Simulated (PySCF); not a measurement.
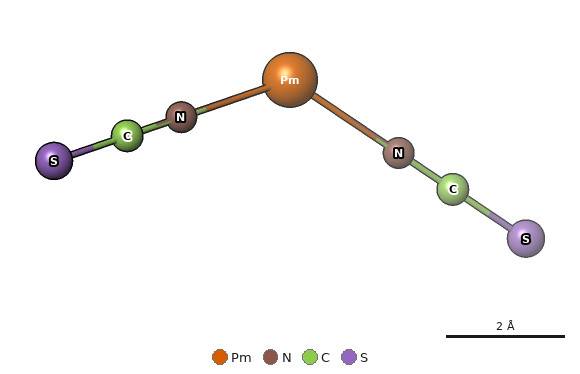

Starting structure of PmC₂N₂S₂ (charge +1). Style: ball-and-stick. Shown at a tilt.

Computed with RKS PBE0, Pm lcecp-1-SVP with ECP50, N def2-SVP, C def2-SVP, S def2-SVP; non-relativistic Hamiltonian with scalar-relativistic core potentials; density fitting in PySCF.

Input file:
```
mol = gto.M(atom='''
Pm     0.00000     0.00000    -0.75905
N      2.18160    -0.00000     0.21725
C      3.26780    -0.00000     0.70335
S      4.73730    -0.00000     1.36105
N     -2.18160     0.00000     0.21725
C     -3.26780     0.00000     0.70335
S     -4.73730     0.00000     1.36105''',
    basis={'Pm': 'lcecp-1-SVP', 'N': 'def2-SVP', 'C': 'def2-SVP', 'S': 'def2-SVP'},
    ecp={'Pm': 'lcecp-1-SVP'},
    charge=1, spin=0)
mf = dft.RKS(mol, xc='PBE0')
mf.grids.atom_grid = (50, 194)  # f atoms: at least (60, 302), unpruned
mf = mf.density_fit()  # Pm AutoAux, N def2-universal-JKFIT, C def2-universal-JKFIT, S def2-universal-JKFIT
mf.conv_tol = 1e-08; mf.max_cycle = 55
mf.kernel(dm0)
# quasi-Newton relaxation in Cartesian coordinates to a largest gradient under 0.00045 Eh/bohr, steps kept in the point group
```

Run as
```bash
OMP_NUM_THREADS=2 python run.py
```

Q: What does the optimiser find from here?

A: The largest moves after the best rigid fit, 1.03 Å, are those of S4 and S7. By element the largest moves are S 1.03 Å, C 0.63 Å, Pm 0.52 Å, N 0.51 Å. Among the contacts that change: Pm1–N2 2.390 → 2.134 Å, Pm1–C3 3.580 → 3.350 Å, C3–S4 1.610 → 1.555 Å, N2–C3 1.190 → 1.220 Å. Among the angles between lasting bonds that change: N2–Pm1–N5 131.8° → 108.9°, Pm1–N5–C6 180.0° → 173.5°. Over 16 geometry steps the energy falls by 1.098 eV. Largest force component: 4.3 eV/Å at the start, 0.017 eV/Å at the end.

Step by step:

```
step  E − E(0), eV  largest force component, eV/Å
   0        0.0000                         4.3369
   1       -0.5794                         1.8882
   2       -0.8838                         1.3112
   3       -0.9355                         0.4894
   4       -0.9810                         0.5457
   5       -1.0458                         0.5579
   6       -1.0665                         0.2304
   7       -1.0719                         0.2059
   8       -1.0769                         0.2710
   9       -1.0838                         0.2769
  10       -1.0900                         0.2892
  11       -1.0931                         0.2833
  12       -1.0951                         0.2725
  13       -1.0966                         0.1133
  14       -1.0973                         0.0374
  15       -1.0975                         0.0355
  16       -1.0976                         0.0166
```

The structure at the end:

```xyz
7

Pm    0.0000    0.0000   -1.2815
N     1.7367    0.0000   -0.0406
C     2.6434    0.0000    0.7764
S     3.8081    0.0000    1.8071
N    -1.7367    0.0000   -0.0406
C    -2.6434    0.0000    0.7764
S    -3.8081    0.0000    1.8071
```

The end point in the same view:

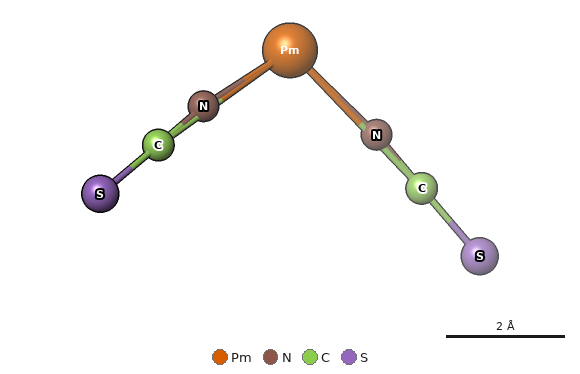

Run time: the PySCF run behind this (7 atoms in its input) took 1.9 min on 2 threads of Arm Neoverse V1. The host was shared with other jobs.
